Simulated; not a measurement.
# 48SiO₂–28Al₂O₃–12SrO–12ZnO (mol %) glass: pair distribution functions

A 48SiO₂–28Al₂O₃–12SrO–12ZnO (mol %) glass at 3.18 g/cm³. 132 atoms were held at 4000 K as a melt, then quenched to 300 K at 10 K/ps, with the pair potential of Pedone and co-workers (2006). After that the atoms were relaxed with PBE in the fixed cell. At this density PBE finds a pressure of 2.8 GPa: the cell would rather grow. g(r) compares the number of pairs at each distance with that of a uniform spread of atoms; distances are smeared by 0.07 Å. Other pairs aren't drawn.

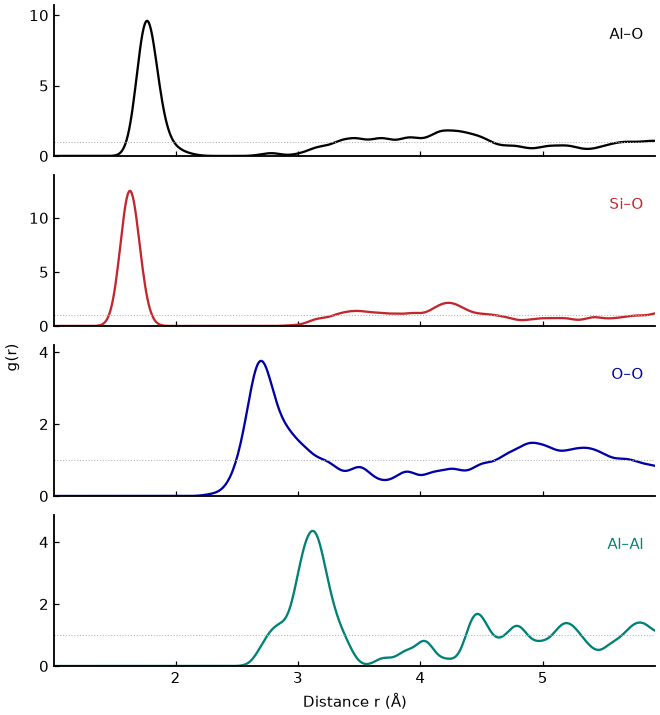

The Al–O bonds average 1.80 Å, with a spread of 0.07 Å, and no Al–O pair lies between 2.12 and 2.71 Å, so neighbours can be counted without a choice of cutoff: 4.23 for each Al atom on average. The Si–O bonds average 1.64 Å, with a spread of 0.04 Å, and no Si–O pair lies between 1.73 and 2.96 Å, so neighbours can be counted without a choice of cutoff: every Si atom has four. Beyond 5.9 Å, half the width of the box, the cell's own copies would show.

Values given without a source come from calculations.

Run time: 7.7 min on 4 threads of Arm Neoverse V2, shared host (relaxation of atoms, PBE, Sr5Al22Zn5Si19O81, 132 atoms, k-mesh 1×1×1, cutoff 420 eV).
